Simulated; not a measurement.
**Cl2F2H2O2W (SMILES [OH][W]([OH])([F])([F])([Cl])[Cl]): density, localisation and related maps**

```yaml
atoms:
  - { symbol: O, position_ang: [-0.8757, -1.4429, -0.0095] }
  - { symbol: W, position_ang: [-0.0225, 0.1813, -0.1481] }
  - { symbol: O, position_ang: [1.0767, -0.1167, 1.2950] }
  - { symbol: F, position_ang: [-1.0734, 0.6085, -1.6257] }
  - { symbol: F, position_ang: [0.7522, 1.8553, -0.4085] }
  - { symbol: Cl, position_ang: [-1.6131, 1.2320, 1.1656] }
  - { symbol: Cl, position_ang: [1.5436, -0.6640, -1.6289] }
  - { symbol: H, position_ang: [-1.5648, -1.9503, -0.4424] }
  - { symbol: H, position_ang: [1.7769, 0.2970, 1.8026] }
```

Geometry: PBE0-D4/def2-TZVP; core potentials replace the inner electrons of W.

Level of theory: RKS PBE0-D4/def2-TZVPP.

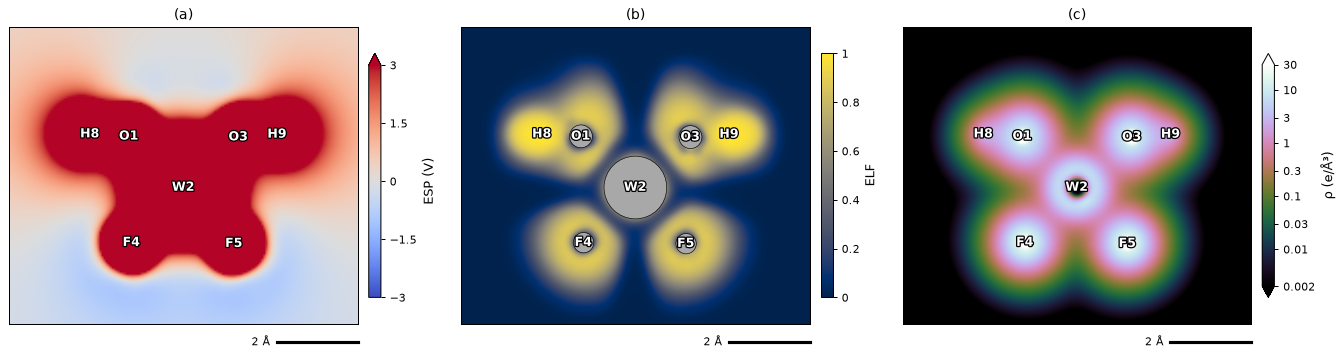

Figure 1. (a) molecular electrostatic potential; (b) ELF; (c) electron density on the plane of atoms W2, O3 and H9. Grey discs cover the atomic cores in the ELF map.

Question: Read the bonding off the picture.

Answer: The section cuts through O, W, F and H sites.
W–O (1.84 Å): ρ is about 1.2 e/Å³ halfway; the ELF peaks at about 0.85 in the valence shell of O, 0.5 Å from its nucleus, and drops to about 0.25 between the two atoms.
W–F (1.86 Å): the density is about 1.1 e/Å³ at the midpoint; the ELF peaks at about 0.85 in the valence shell of F, 0.5 Å from its nucleus, and drops to about 0.25 between the two atoms.
O–H (0.96 Å): ρ at the midpoint is about 3.8 e/Å³; the ELF climbs to about 1 towards the hydrogen, as it does in any bond to H (an ordinary covalent bond to hydrogen).
In this plane, outside the dense part of the molecule, the potential is most negative (−1.0 V) near F4 and F5.

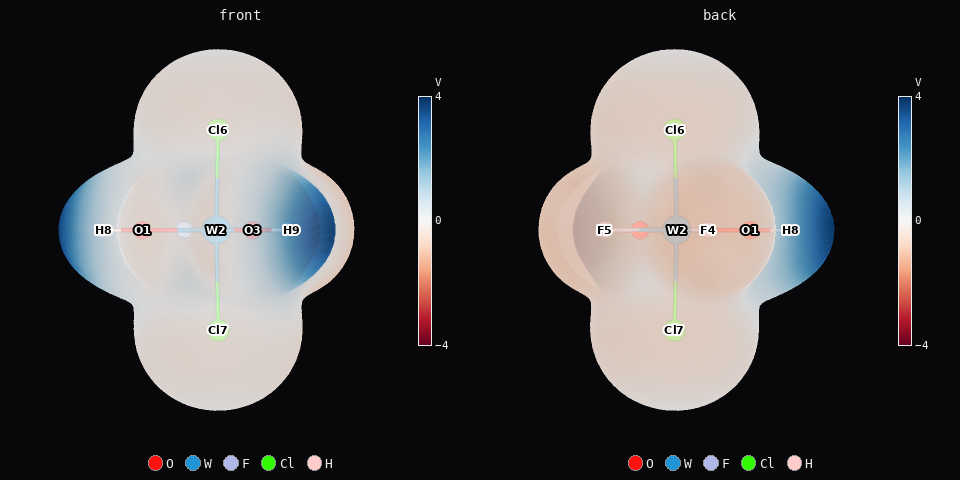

Figure 2. The molecular electrostatic potential painted on the density surface at 0.002 e/bohr³, seen from the front and from behind; the colour scale runs from red (negative) to blue (positive).

Question: Which sites attract a positive test charge, and which a negative one?

Answer: A positive charge is drawn to the negative regions and a negative charge to the positive ones. The most negative region (about −1.0 V) lies over F4 and F5, the most positive (about +3.7 V) over H8 and H9.

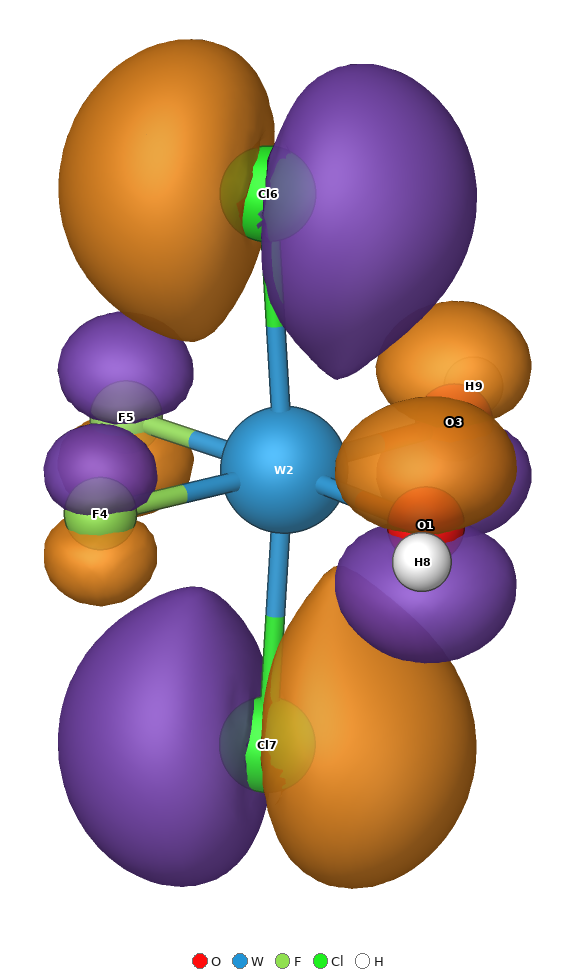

Figure 3. One frontier orbital at ±0.08 Å⁻³ᐟ² (orange and purple are the two phases), seen at an oblique angle.

Question: Which orbital is it: HOMO or LUMO?

Answer: The HOMO, at −9.14 eV. Its weight (Hirshfeld) is mainly on Cl6 (about 40 %), Cl7 (about 40 %), O1 (about 5 %) and O3 (about 5 %); largely a combination of lone pairs on Cl6, Cl7, O1 and O3.

The PBE0-D4/def2-TZVPP single point behind this (9 atoms in its input) took 8 s of wall time on 4 threads of Arm Neoverse V1. The command was `dft run in.yaml --threads 4 --pin off --events-out ev --progress --plain --max-ram 11315MiB`. The host was shared, and the program was a development build.
